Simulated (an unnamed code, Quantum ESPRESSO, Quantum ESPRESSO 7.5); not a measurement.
**1T-CaCl2, 1 layer in an electric field**

Aim: how 1T-CaCl2, 1 layer screens a field along its normal, and what the field does to its bands.

Main program and level: Quantum ESPRESSO 7.5; plane-wave DFT, PBE, SG15 norm-conserving pseudopotentials (geometry and cross-check by the unnamed code with PAW datasets; geometry under PBE).

## (1) Set-up

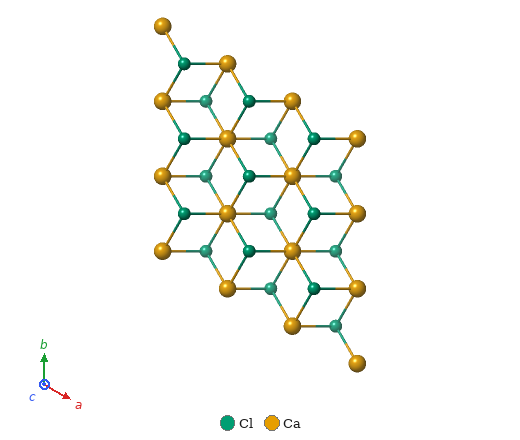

The starting structure, seen from above (chlorine teal, calcium orange). 3×3×1 cells are drawn. Some periodic images of atoms are drawn too.

The cell holds 3 atoms: 2 Cl and 1 Ca. Cell: a = 3.762 Å, b = 3.762 Å, c = 20.247 Å, α = 90.0°, β = 90.0°, γ = 120.0°. It derives from CaCl2. Vacuum lies along c.

This sheet is a model structure: its symmetry is held, and its stability is not tested here.

## (2) Relaxation with the unnamed code

The geometry comes first, from a plane-wave PAW code, so that the later runs on this slab share one structure.

Input file input.yaml:

```yaml
crystal:
  lattice:
    - [3.762452, 0.0, 0.0]
    - [-1.881226, 3.2583790125, 0.0]
    - [0.0, 0.0, 20.2473141615]
  atoms:
    - { symbol: Cl, position: [0.6666666667, 0.3333333333, 0.4198087673] }
    - { symbol: Ca, position: [0.0, 0.0, 0.5] }
    - { symbol: Cl, position: [0.3333333333, 0.6666666667, 0.5801912327] }
kpoints:
  mp_grid: { grid: [12, 12, 1] }
hamiltonian:
  xc: pbe
scf:
  occupations: { method: fermi_dirac, width: 0.05 }
  convergence: { dr2_threshold: 1.0e-08 }
efield:
  axis: 3
  dipole_correction: true
  ramp_position: 0.97
  ramp_width: 0.04
relax:
  f_tol: 0.01
  cell: { fix: [c, alpha, beta] }
output:
  write_potential: true
  write_density: true
  volumetric_format: npy
```

Run with:

```sh
> dft run input.yaml --threads 4 --pin off --max-ram 8192MiB --backend cpu --events-out ev --progress --plain --runs-dir out
```

Numbers of over 12 decimals in the logs are rounded to 6 here.

What it wrote:

```text
Warning: relax.cell: scf.convergence.dr2_threshold = 1e-8 eV is looser than the 3e-10 eV advised for a relaxation that steers and ends on the stress (1e-10 eV for each atom of the cell: 3). What an SCF threshold leaves in a stress goes as its square root, and in the free energy as the threshold itself, and one threshold admits the most on a small cell: [figures from the program's tests cut] Set scf.convergence.dr2_threshold to 3e-10 eV or tighter. The threshold is an SCF's pass mark: one that does not reach it within its budget of iterations ends unconverged, or closes short of it on a stop that the run arms, and scf.convergence.dr2_threshold's page says what that costs each kind of run
Engine: dft, aarch64-unknown-linux-gnu
Pseudopotentials: kind: paw
Pseudopotential: Cl, paw, valence charge 7, recommended cutoff 420 eV (normal), Cl.paw
Pseudopotential: Ca, paw, valence charge 10, recommended cutoff 420 eV (normal), Ca.paw
Functional definition: PBE
  parameter kappa = 0.804
  parameter beta = 0.066725
  exchange = pbe_x(kappa = kappa, mu = beta*pi^2/3)
  correlation = pbe_c(beta = beta)
Crystal: 3 atoms, lattice volume = 248.222 Å³
Basis set: ecut = 420 eV, 4891 PW (Γ), exchange–correlation on 54×54×288 points (8 copies of the dense FFT grid, shifted against one another)
Bands: 16, of which v1, the nominal top of the filled ones, is band 12 counted from 1 (11 counted from 0)
Symmetry: 6 space group operations
k-points: 19 of 144 (time reversal used)
Non-local potential: Cl, projectors of the file, l = 0: 2, l = 1: 2, l = 2: 2
Non-local potential: Ca, projectors of the file, l = 0: 3, l = 1: 2, l = 2: 2
PAW form: soft (Blöchl's): semilocal exchange-correlation on the pseudo side does not see the compensation charge
PAW one-centre angular grid: Cl, 110 points (default); XC on 64 Gauss nodes
PAW one-centre angular grid: Ca, 110 points (default); XC on 64 Gauss nodes
Initial density: superposition of atomic densities (neutral atoms: chi_scale 0, normalization atom), corrected by the library's trained network
Initial wavefunctions: pseudopotential atomic-orbital guess
Functional: x = pbe(κ = 0.804, μ = 0.219515), c = pbe(β = 0.066725)
SCF iter   1: F=—  HF=-3982.790808 eV  |F-HF|=—  |Δ(HF+E_count)|=         —  Δρ=4.85e-4  dr2=3.79e-3  ethr=1.77e-3  p=-0.000 e·Å  D=-2.34e-5 V/Å  ΔV_dip=0.00 eV  dr2_dipole=1.58e-8  V_vac-E_F(+/−)=5.53/5.53 eV  ⟨swp⟩=13.7  Hψ=2877  notcnv=0
efield: sawtooth ramp at fractional position 0.9700 (set: `efield.ramp_position`, or a place that a band, a saddle search or an elastic batch's reference lends), width 0.0400; the density the first Hamiltonian is built on has a dipole p = -0.000 e·Å; the dipole correction subtracts the counter field D = -2.34e-5 V/Å, which shifts the + side's vacuum level by +0.00 eV against the − side's; the planar-averaged density in the ramp window peaks in size at 2.0e-6 e/Å³
preconditioner: auto → none  [insulator: Δε(μ)=5.038 eV  Ē_g=14.964 eV  σ=0.050 eV  W_gap=1.00  n_scr=10 (ndim 8)  ℏωp=11.1 eV  f_vac=0.674  D(μ)=0.00/eV (n_scr^D=0)  ε∞_Penn≈1.5]
SCF iter   2: F=—  HF=-3982.794949 eV  |F-HF|=—  |Δ(HF+E_count)|=   4.14e-3  Δρ=9.37e-4  dr2=8.14e-3  ethr=1.58e-5  p=0.000 e·Å  D=5.26e-5 V/Å  ΔV_dip=-0.00 eV  dr2_dipole=3.61e-8  V_vac-E_F(+/−)=5.70/5.70 eV  ⟨swp⟩=2.1  Hψ=731  notcnv=0
SCF iter   3: F=—  HF=-3982.793030 eV  |F-HF|=—  |Δ(HF+E_count)|=   1.92e-3  Δρ=3.05e-4  dr2=8.00e-4  ethr=1.58e-5  p=0.000 e·Å  D=2.70e-6 V/Å  ΔV_dip=-0.00 eV  dr2_dipole=3.33e-10  V_vac-E_F(+/−)=5.67/5.67 eV  ⟨swp⟩=2.0  Hψ=492  notcnv=0
SCF iter   4: F=—  HF=-3982.793134 eV  |F-HF|=—  |Δ(HF+E_count)|=   1.04e-4  Δρ=1.46e-4  dr2=1.40e-4  ethr=3.33e-6  p=0.000 e·Å  D=3.49e-5 V/Å  ΔV_dip=-0.00 eV  dr2_dipole=1.44e-8  V_vac-E_F(+/−)=5.68/5.68 eV  ⟨swp⟩=3.0  Hψ=624  notcnv=0
SCF iter   5: F=—  HF=-3982.793115 eV  |F-HF|=—  |Δ(HF+E_count)|=   1.99e-5  Δρ=4.08e-5  dr2=2.15e-5  ethr=5.84e-7  p=-0.000 e·Å  D=-6.00e-5 V/Å  ΔV_dip=0.00 eV  dr2_dipole=3.80e-8  V_vac-E_F(+/−)=5.69/5.69 eV  ⟨swp⟩=2.2  Hψ=440  notcnv=0
SCF iter   6: F=—  HF=-3982.793107 eV  |F-HF|=—  |Δ(HF+E_count)|=   7.10e-6  Δρ=2.71e-5  dr2=7.30e-6  ethr=8.97e-8  p=0.000 e·Å  D=7.63e-5 V/Å  ΔV_dip=-0.00 eV  dr2_dipole=6.44e-8  V_vac-E_F(+/−)=5.69/5.69 eV  ⟨swp⟩=2.2  Hψ=403  notcnv=0
SCF iter   7: F=—  HF=-3982.793184 eV  |F-HF|=—  |Δ(HF+E_count)|=   7.67e-5  Δρ=1.58e-5  dr2=2.31e-6  ethr=3.04e-8  p=-0.000 e·Å  D=-2.69e-5 V/Å  ΔV_dip=0.00 eV  dr2_dipole=6.49e-9  V_vac-E_F(+/−)=5.69/5.69 eV  ⟨swp⟩=1.6  Hψ=368  notcnv=0
SCF iter   8: F=—  HF=-3982.793184 eV  |F-HF|=—  |Δ(HF+E_count)|=   4.25e-7  Δρ=8.71e-6  dr2=6.75e-7  ethr=9.60e-9  p=-0.000 e·Å  D=-5.47e-7 V/Å  ΔV_dip=0.00 eV  dr2_dipole=1.49e-12  V_vac-E_F(+/−)=5.70/5.70 eV  ⟨swp⟩=3.0  Hψ=572  notcnv=0
SCF iter   9: F=—  HF=-3982.793184 eV  |F-HF|=—  |Δ(HF+E_count)|=   1.80e-7  Δρ=2.36e-6  dr2=4.60e-8  ethr=2.81e-9  p=-0.000 e·Å  D=-1.43e-7 V/Å  ΔV_dip=0.00 eV  dr2_dipole=8.27e-15  V_vac-E_F(+/−)=5.70/5.70 eV  ⟨swp⟩=2.1  Hψ=404  notcnv=0
SCF iter  10: F=-3982.793184 eV  HF=-3982.793184 eV  |F-HF|=9.52e-10  |Δ(HF+E_count)|=   1.22e-8  Δρ=3.52e-7  dr2=1.14e-9  ethr=4.17e-11  p=-0.000 e·Å  D=-8.57e-8 V/Å  ΔV_dip=0.00 eV  dr2_dipole=4.15e-14  V_vac-E_F(+/−)=5.70/5.70 eV  ⟨swp⟩=7.1  Hψ=2021  notcnv=0
SCF 1 converged in 10 iterations: F = -3982.793184 eV  dr2 = 1.14e-9
  greatest PAW one-centre occupation: 0.995 electrons in one spin orbital (limit 2), on the Ca atom at site 1 (counted from 0), in its partial waves of l = 0
relax step   1: F+E_penalty+E_count = -3982.79318360 eV  Δ(F+E_penalty+E_count) = +0.000e0 eV  max|allowed force component| = 2.576e-1 eV/Å  Δτ_max = 0.0000 Å  P = +0.878 GPa  Ω = 248.222 Å³  fix = [c, alpha, beta]  reactions: c -0.540 GPa  (10 SCF iters, accepted)
Crystal: 3 atoms, lattice volume = 273.021 Å³
Basis set: ecut = 420 eV, 5395 PW (Γ), exchange–correlation on 54×54×288 points (8 copies of the dense FFT grid, shifted against one another)
Initial density: handed on by an earlier stage of this run
Initial wavefunctions: those handed on with the density
iter 1 solved again at ethr=2.36e-4 eV; its pass at ethr=3.10e-3 eV (dr2=5.67e-2 eV) is discarded
SCF iter   1: F=—  HF=-3983.010342 eV  |F-HF|=—  |Δ(HF+E_count)|=         —  Δρ=3.32e-3  dr2=5.61e-2  ethr=2.36e-4  p=0.000 e·Å  D=1.28e-7 V/Å  ΔV_dip=-0.00 eV  dr2_dipole=9.47e-15  V_vac-E_F(+/−)=5.40/5.40 eV  ⟨swp⟩=1.1  Hψ=2546  notcnv=0
[...]
SCF iter   6: F=—  HF=-3983.062503 eV  |F-HF|=—  |Δ(HF+E_count)|=   8.25e-5  Δρ=2.95e-6  dr2=2.88e-8  ethr=2.29e-9  p=0.000 e·Å  D=3.63e-6 V/Å  ΔV_dip=-0.00 eV  dr2_dipole=4.27e-12  V_vac-E_F(+/−)=5.29/5.29 eV  ⟨swp⟩=2.0  Hψ=461  notcnv=0
SCF iter   7: F=-3983.062503 eV  HF=-3983.062503 eV  |F-HF|=2.52e-9  |Δ(HF+E_count)|=   3.74e-8  Δρ=6.42e-7  dr2=1.03e-9  ethr=4.17e-11  p=0.000 e·Å  D=2.61e-6 V/Å  ΔV_dip=-0.00 eV  dr2_dipole=2.26e-12  V_vac-E_F(+/−)=5.29/5.29 eV  ⟨swp⟩=9.2  Hψ=1859  notcnv=0
SCF 3 converged in 7 iterations: F = -3983.062503 eV  dr2 = 1.03e-9
relax step   3: F+E_penalty+E_count = -3983.06250277 eV  Δ(F+E_penalty+E_count) = -6.540e-2 eV  max|allowed force component| = 7.097e-2 eV/Å  Δτ_max = 0.0259 Å  P = -0.043 GPa  Ω = 296.145 Å³  energy of the carried Pulay correction = -3.342e-4 eV  fix = [c, alpha, beta]  reactions: c -0.112 GPa  (7 SCF iters, accepted)
[...]
relax step   4: F+E_penalty+E_count = -3983.06415412 eV  Δ(F+E_penalty+E_count) = -1.651e-3 eV  max|allowed force component| = 1.014e-2 eV/Å  Δτ_max = 0.0217 Å  P = -0.008 GPa  Ω = 298.428 Å³  energy of the carried Pulay correction = -3.487e-4 eV  fix = [c, alpha, beta]  reactions: c -0.018 GPa  (6 SCF iters, accepted)
[...]
relax step   5: F+E_penalty+E_count = -3983.06418296 eV  Δ(F+E_penalty+E_count) = -2.883e-5 eV  max|allowed force component| = 1.468e-4 eV/Å  Δτ_max = 0.0033 Å  P = -0.001 GPa  Ω = 298.721 Å³  energy of the carried Pulay correction = -3.505e-4 eV  fix = [c, alpha, beta]  reactions: c -0.003 GPa  (4 SCF iters, accepted)
Basis set: ecut = 420 eV, 5767 PW (Γ), exchange–correlation on 60×60×288 points (8 copies of the dense FFT grid, shifted against one another)
Initial wavefunctions: pseudopotential atomic-orbital guess (no wavefunctions were taken with the density)
iter 1 solved again at ethr=9.05e-6 eV; its pass at ethr=3.10e-3 eV (dr2=2.17e-3 eV) is discarded
SCF iter   1: F=—  HF=-3983.065189 eV  |F-HF|=—  |Δ(HF+E_count)|=         —  Δρ=1.04e-4  dr2=3.61e-6  ethr=9.05e-6  p=0.000 e·Å  D=2.91e-7 V/Å  ΔV_dip=-0.00 eV  dr2_dipole=1.13e-12  V_vac-E_F(+/−)=5.23/5.23 eV  ⟨swp⟩=2.5  Hψ=3403  notcnv=0
efield: sawtooth ramp at fractional position 0.9700 (set: `efield.ramp_position`, or a place that a band, a saddle search or an elastic batch's reference lends), width 0.0400; the density the first Hamiltonian is built on has a dipole p = 0.000 e·Å; the dipole correction subtracts the counter field D = 2.91e-7 V/Å, which shifts the + side's vacuum level by -0.00 eV against the − side's; the planar-averaged density in the ramp window peaks in size at 2.7e-7 e/Å³
eigensolver tolerance schedule: the retry pair's looser diagonalisation over-reported the residual by 600.16 of it (diagonalisation noise at an unbounded share of the residual, at the tolerance the schedule requests for it); recorded, not acted on — ethr = c·dr2/N_el stays at c = 1.0e-1
preconditioner: auto → Resta (q_TF=auto, 1.792 Å⁻¹)  ε∞=1.7  [insulator: Δε(μ)=5.799 eV  Ē_g=10.654 eV  σ=0.050 eV  W_gap=1.00  n_scr=28 (ndim 8)  ℏωp=8.6 eV  f_vac=0.698  D(μ)=0.00/eV (n_scr^D=0)  ε∞_Penn≈1.7  vacuum switching on, ρ_ref=8.2e-3 e/Å³]
SCF iter   2: F=—  HF=-3983.065515 eV  |F-HF|=—  |Δ(HF+E_count)|=   3.26e-4  Δρ=5.26e-5  dr2=9.01e-7  ethr=1.51e-8  p=-0.000 e·Å  D=-1.01e-7 V/Å  ΔV_dip=0.00 eV  dr2_dipole=5.48e-13  V_vac-E_F(+/−)=5.23/5.23 eV  ⟨swp⟩=2.7  Hψ=598  notcnv=0
SCF iter   3: F=—  HF=-3983.065622 eV  |F-HF|=—  |Δ(HF+E_count)|=   1.07e-4  Δρ=3.01e-6  dr2=2.16e-8  ethr=3.75e-9  p=0.000 e·Å  D=8.45e-7 V/Å  ΔV_dip=-0.00 eV  dr2_dipole=4.32e-12  V_vac-E_F(+/−)=5.23/5.23 eV  ⟨swp⟩=2.0  Hψ=456  notcnv=0
SCF iter   4: F=-3983.065622 eV  HF=-3983.065622 eV  |F-HF|=2.93e-9  |Δ(HF+E_count)|=   1.00e-7  Δρ=1.03e-6  dr2=1.08e-9  ethr=4.17e-11  p=0.000 e·Å  D=1.38e-7 V/Å  ΔV_dip=-0.00 eV  dr2_dipole=9.99e-14  V_vac-E_F(+/−)=5.23/5.23 eV  ⟨swp⟩=13.1  Hψ=2326  notcnv=0
SCF 6 converged in 4 iterations: F = -3983.065622 eV  dr2 = 1.08e-9
relax step   6: F+E_penalty+E_count = -3983.06562203 eV  Δ(F+E_penalty+E_count) = -1.439e-3 eV  max|allowed force component| = 2.918e-4 eV/Å  Δτ_max = 0.0000 Å  P = +0.007 GPa  Ω = 298.721 Å³  fix = [c, alpha, beta]  reactions: c -0.000 GPa  stress off target by 1.12e-2 GPa on what of the cell is left free  SCF on the basis re-selected at this cell (its energy is not comparable with the rows above)  (4 SCF iters)
basis re-selected at this cell: Δ(F+E_penalty+E_count) = -1.439e-3 eV, ΔP = +0.008 GPa vs the last step (what re-selecting the basis moved, of the pressure what is left beyond the Pulay correction that the steps carried, after the strain that the cell walked since its last selection, with what the two solves' SCF thresholds leave and, on support functions, any second-order correction that the steps lacked; it is no measure of the basis error at this ecutwfc). The dense FFT grid was sized anew with the basis: this SCF ran on 30×30×144 points, the steps before it on 27×27×144, so part of this shift can come from that change (see relax.cell in the input reference). [rest of the remark cut]
SCF converged after 4 iterations
Free energy (F): -3983.065622 eV
Harris-Foulkes:  -3983.065622 eV  (|F-HF|=2.93e-9)
Internal energy: -3983.065622 eV  (E = F + TS)
E sigma→0 (E₀):  -3983.065622 eV
Fermi energy:    -2.523759 eV
Dipole field:    D = 0.000000 V/Å  (p = 0.000001 e·Å, saw-weighted, corrected)
Work function:   Φ+ = 5.2283 eV   Φ− = 5.2283 eV
Levels:          The Fermi level and band energies are counted from a zero that moves with the ramp; work functions are not
--- Per-component energies (eV) ---
  E_band       = -381.303132
  E_kinetic    = 600.536545
  E_local      = -8816.868050  (includes V_loc(G=0)·N_el)
  E_nonlocal   = 120.231170
  E_hartree    = 4094.756174
  E_xc         = -352.483198
  E_vxc        = -416.453894  (∫ρ·V_xc dr)
  E_paw        = -2176.952092  (= ΣΔE_a)
  E_vpaw       = -58.262618  (= ΣTr[D̂ρ^β])
  E_aug_tail   = 0.000174  (compensation charges beyond the density's cutoff)
  E_efield     = 0.000000  (sawtooth field / dipole correction)
  E_vefield    = -0.000002  (∫n·V_field dr)
  E_ewald      = 2547.713656
  E_smearing   = -0.000000  (= −TS)
  E_closure    = 0.000000  (closes the sum)
  Σ components = -3983.065622   (vs F -3983.065622, Δ=0.00e0)
--- Forces (eV/Å), atoms counted from 1 ---
  atom   1  Cl     0.00000000     0.00000000     0.00029177
  atom   2  Ca     0.00000000     0.00000000    -0.00000500
  atom   3  Cl    -0.00000000    -0.00000000    -0.00028701
  max |Σ_I F_I| component: 2.40e-7 eV/Å
--- Stress (GPa, compression-positive) ---
        0.011236      -0.000000      -0.000000
        0.000000       0.011236       0.000000
       -0.000000       0.000000      -0.000430
  P = ⅓ Tr σ = 0.0073 GPa (0.073 kbar)
--- Band table (eV; the first three rows and the last of 19) ---
  k-point 0: bands = [... 8 lower, -6.3704, -5.5917, -5.5917, -5.5736, 0.6168, 0.9766, 0.9766, 1.6385]
  k-point 1: bands = [... 8 lower, -6.3625, -5.6951, -5.6220, -5.5309, 0.7587, 0.9378, 1.0487, 1.6449]
  k-point 2: bands = [... 8 lower, -6.3400, -5.9339, -5.7039, -5.4703, 0.7366, 1.2350, 1.2459, 1.6401]
  k-point 18: bands = [... 8 lower, -6.7797, -6.0920, -5.8904, -5.8904, 1.1962, 1.4309, 1.4309, 2.5733]
--- Relaxed structure (5 steps of the walk, 5 accepted, 1 SCFs on fresh bases) ---
  F+E_penalty+E_count = -3983.06562203 eV   max|allowed force component| = 2.918e-4 eV/Å   (the final SCF, on the basis selected at the relaxed cell)
  cell:  # Å, volume = 298.7213 Å³
    - [4.127471, 0.0, 0]
    - [-2.063736, 3.574495, 0]
    - [0, 0, 20.2473141615]
  atoms:
    - { symbol: Cl, position: [0.666667, 0.333333, 0.430761] }
    - { symbol: Ca, position: [0, 0, 0.500000] }
    - { symbol: Cl, position: [0.333333, 0.666667, 0.569239] }
```

It took 9.7 s on 4 threads of Arm Neoverse V2, shared host; peak memory 0.55 GiB.

Step by step:

```csv
step,energy less that of the first step (eV),largest force component (eV/Å),pressure (GPa),volume (Å³)
1,0.0000,0.2576,0.88,248.22
2,-0.2039,0.1984,0.79,273.02
3,-0.2693,0.0710,-0.04,296.15
4,-0.2710,0.0101,-0.01,298.43
5,-0.2710,0.0001,0.00,298.72
6*,-0.2724,0.0003,0.01,298.72
```

Relaxation steps marked * repeat the geometry before them on a plane-wave basis chosen anew for their cell, so energy and pressure can jump there.

Forces are held to the 6 operations that the run works with; a distortion that breaks them can't arise in this run.

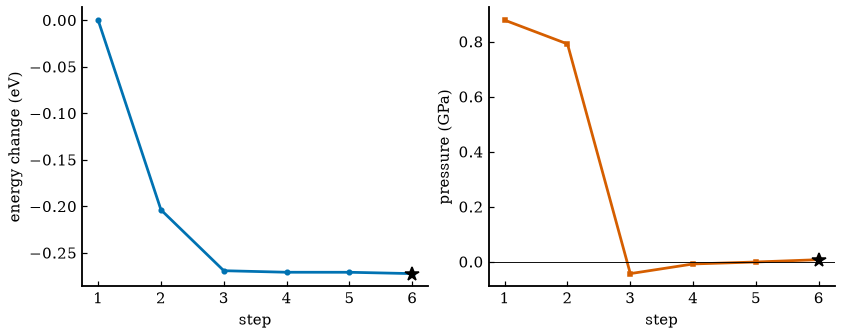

Energy and pressure along the relaxation. Stars mark steps on a basis chosen anew.

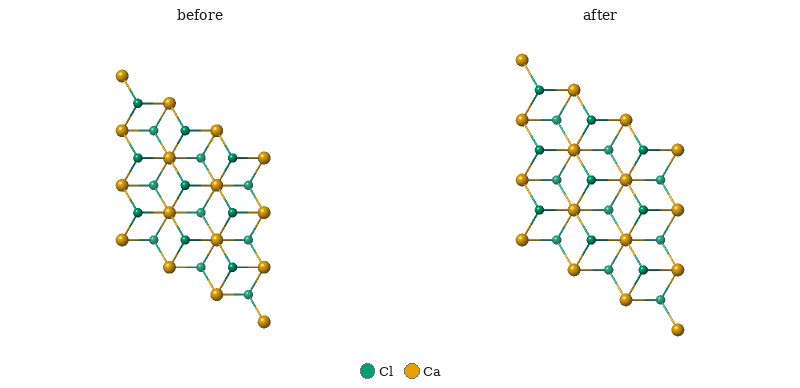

The structure before and after the relaxation, drawn at the same scale.

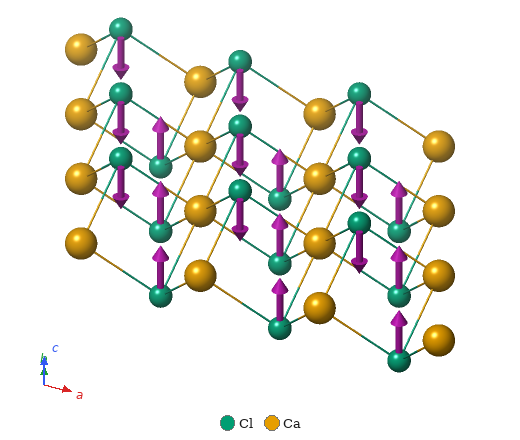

Displacements in the relaxation, exaggerated, measured against the changing cell; the longest in the cell stands for 0.22 Å. 3×3×1 cells are drawn. Some periodic images of atoms are drawn too.

```csv
cell as run,before,after,change
a (Å),3.762,4.127,+9.7 %
b (Å),3.762,4.127,+9.7 %
```

The atoms that moved most (Å, along periodic axes as changes of fractional coordinates times the final cell, across vacuum about the mean position):

```csv
atom,dx,dy,dz,length
Cl3,0.000,0.000,-0.222,0.222
Cl1,0.000,0.000,0.222,0.222
```

Final coordinates:

```cif
data_structure
_symmetry_space_group_name_H-M 'P 1'
_symmetry_Int_Tables_number 1
_cell_length_a 4.1275
_cell_length_b 4.1275
_cell_length_c 20.2473
_cell_angle_alpha 90.000
_cell_angle_beta 90.000
_cell_angle_gamma 120.000
_cell_volume 298.72
loop_
_atom_site_label
_atom_site_type_symbol
_atom_site_fract_x
_atom_site_fract_y
_atom_site_fract_z
_atom_site_occupancy
Cl1 Cl 0.66667 0.33333 0.43076 1
Ca2 Ca 0.00000 0.00000 0.50000 1
Cl3 Cl 0.33333 0.66667 0.56924 1
```

This step gave:

* free energy: -3983.0656 eV
* Fermi energy: -2.524 eV
* gap by band count: 5.799 eV
* symmetry operations: 6
* dipole along the normal: 8.02e-7 e·Å
* vacuum level at the upper face over a Fermi level inside the gap: 5.228 eV
* vacuum level at the lower face over a Fermi level inside the gap: 5.228 eV

[end of part 1 of 5]

[Logs are printed without paths, hosts, clocks, repeated set-up lines and the standing remarks that a program may print on its own settings, such as how far it seeks lower states.]

[Hosts, paths, dates, database ids (printed as entryN), source tags and the programs' standing remarks are cut or masked in the printed files.]

[Maps of the electrostatic potential energy from the unnamed code leave out the sawtooth potential of an applied field or a dipole correction, so their vacuum need not be flat; planar profiles and work functions include it.]
